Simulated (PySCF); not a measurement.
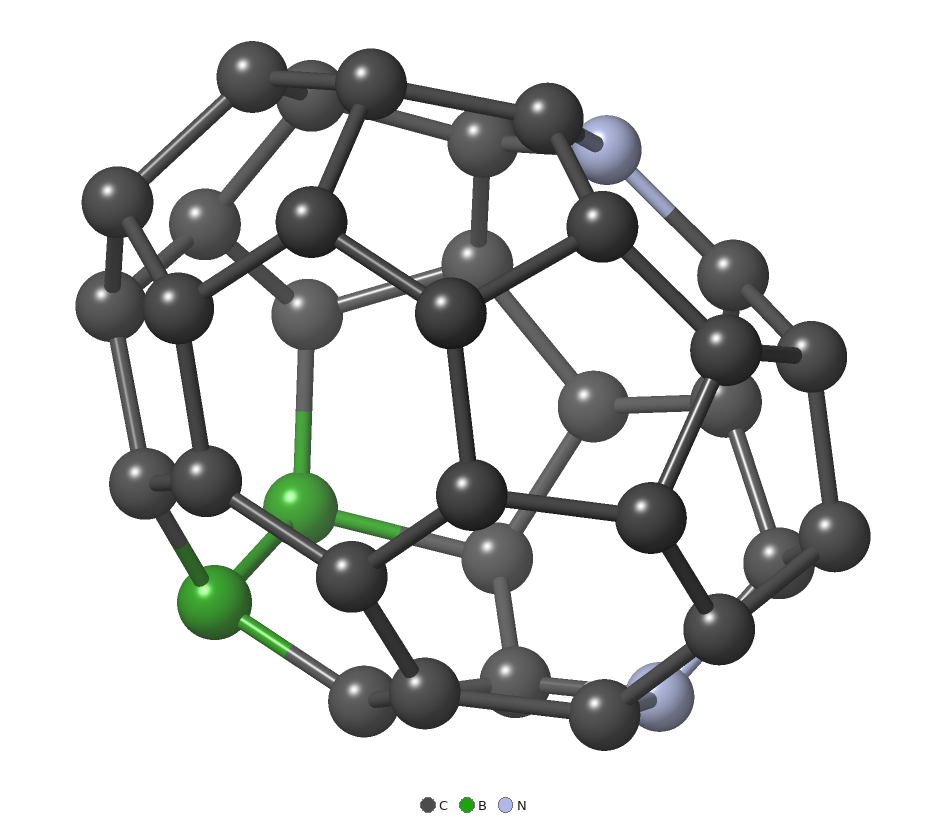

Computed geometry: GFN2-xTB optimisation. No frequency run is at hand to confirm it as a minimum. Properties computed with BHandHLYP/6-31G*, gas phase (PySCF 2.14.0). Excitations: vertical, linear response.

Question: What is the dipole moment?

Answer: 1.85 D.

Question: Give the HOMO energy (Kohn–Sham orbital) at this level.

Answer: −5.79 eV.

Question: Estimate the mean static polarisability.

Answer: 295.1 bohr³.

Question: What is the HOMO–LUMO gap?

Answer: 2.68 eV.

The geometry is semi-empirical. Around B such bond lengths and angles can be off by a tenth of an ångström or more and by several degrees, and values that hang on the shape move with them.

Cost: the TDDFT BHandHLYP/6-31G* run behind this (36 atoms in its input) took 12 min of wall time on 2 threads of Intel Xeon at 2.5 GHz, with a peak memory of 1.7 GiB. The host was shared with other jobs.
